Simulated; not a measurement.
Consider Ca$_{2}$ScAuC$_{6}$N$_{6}$.

Input

```
crystal:
  lattice:
    - [0.0, 5.7929485106, 5.7929485106]
    - [5.7929485106, 0.0, 5.7929485106]
    - [5.7929485106, 5.7929485106, 0.0]
  atoms:
    - { symbol: Ca, position: [0.25, 0.25, 0.25], spin: 0.48 }
    - { symbol: Ca, position: [0.75, 0.75, 0.75], spin: 0.48 }
    - { symbol: Sc, position: [0.5, 0.5, 0.5] }
    - { symbol: C, position: [0.7893862843, 0.2106137157, 0.2106137157] }
    - { symbol: C, position: [0.2106137157, 0.7893862843, 0.2106137157] }
    - { symbol: C, position: [0.2106137157, 0.2106137157, 0.7893862843] }
    - { symbol: C, position: [0.2106137157, 0.7893862843, 0.7893862843] }
    - { symbol: C, position: [0.7893862843, 0.2106137157, 0.7893862843] }
    - { symbol: C, position: [0.7893862843, 0.7893862843, 0.2106137157] }
    - { symbol: Au, position: [0.0, 0.0, 0.0] }
    - { symbol: "N", position: [0.6877145716, 0.3122854284, 0.3122854284] }
    - { symbol: "N", position: [0.3122854284, 0.6877145716, 0.3122854284] }
    - { symbol: "N", position: [0.3122854284, 0.3122854284, 0.6877145716] }
    - { symbol: "N", position: [0.3122854284, 0.6877145716, 0.6877145716] }
    - { symbol: "N", position: [0.6877145716, 0.3122854284, 0.6877145716] }
    - { symbol: "N", position: [0.6877145716, 0.6877145716, 0.3122854284] }
basis:
  ecutwfc: 420
kpoints:
  mp_grid: { grid: [6, 6, 6] }
  band_path:
    path:
      - [[0.0, 0.0, 0.0], [0.5, 0.0, 0.5], [0.625, 0.25, 0.625]]
      - [[0.375, 0.375, 0.75], [0.0, 0.0, 0.0], [0.5, 0.5, 0.5], [0.5, 0.25, 0.75], [0.5, 0.0, 0.5]]
    npoints: 10
hamiltonian:
  xc: pbe
scf:
  occupations: { method: gaussian, width: 0.1 }
  n_extra_bands: 40
output:
  forces: true
  stress: true
  eigenvalues: true
  populations: true
  dos: { projected: true, de: 0.02, nscf_kmesh: { grid: [8, 8, 8] } }
  bader: false
  write_density: true
  write_potential: true
  elf: true
  volumetric_format: npy
magnetization:
  spin_polarized: true
checkpoint:
  read: start.run
  write: ck
  compress: false
  write_wavefunctions: false
  write_every: 100000
```

Run with:

```sh
dft run input.yaml --threads 1 --pin off --max-ram 2560MiB --backend cpu --events-out ev --progress --plain --runs-dir out
```

Below, planes, directions and counts refer to the conventional cell (a = 11.59 Å, b = 11.59 Å, c = 11.59 Å, α = 90.00°, β = 90.00°, γ = 90.00°).

Space group Fm-3m; a structure generated by program, which may or may not match a known phase; spin-polarised.

These are results of an electronic-structure code, DFT PBE, scalar-relativistic, plane waves, PAW, not measurements.

### What will maps of the valence pseudo-density, electron localisation function and spin density show?

C–N (1.18 Å): the density is about 3.5 e/Å³ at the midpoint; the ELF peaks at about 0.85 between the atoms.
Sc–N (2.17 Å): ρ is about 0.45 e/Å³ halfway; the ELF peaks at about 0.90 in the valence shell of N, 0.7 Å from its nucleus, and is about 0.20 at the midpoint; no localised pair shows between them.
Au–C (2.44 Å): ρ at the midpoint is about 0.43 e/Å³; the ELF is about 0.15 at the midpoint (no shared electron pair shows on this line).
Ca–C (4.12 Å): ρ at the midpoint is about 0.02 e/Å³; the ELF is about 0.10 at the midpoint (no shared electron pair shows on this line).
The largest spin moments sit on Ca: +0.4 μB (×8) in one cell of 64 atoms: parallel main moments (a ferromagnetic arrangement) in this solution. The cell of the calculation (16 atoms) carries 1.8 μB of net spin moment.

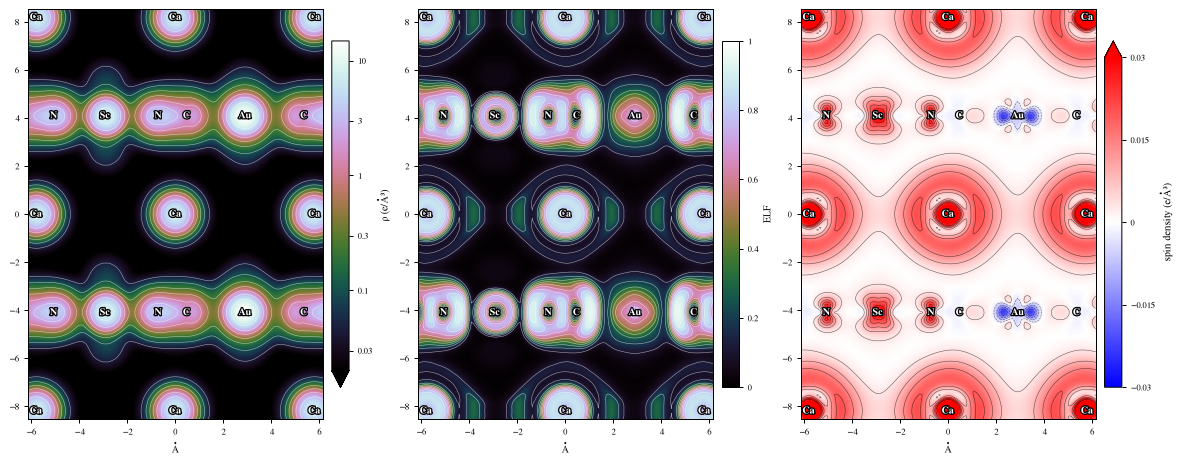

Computed valence pseudo-density, electron localisation function and spin density on the (110) plane of the conventional cell, in this order. 

In a PAW calculation such maps are meaningful between the atoms, not at the nuclei.

The PBE single point behind this (16 atoms in its input) took 97 s (wall time) on one thread of AMD EPYC 9R45 (Zen 5), with a peak memory of 2.2 GiB. The host was shared with other jobs. The program was a development build.
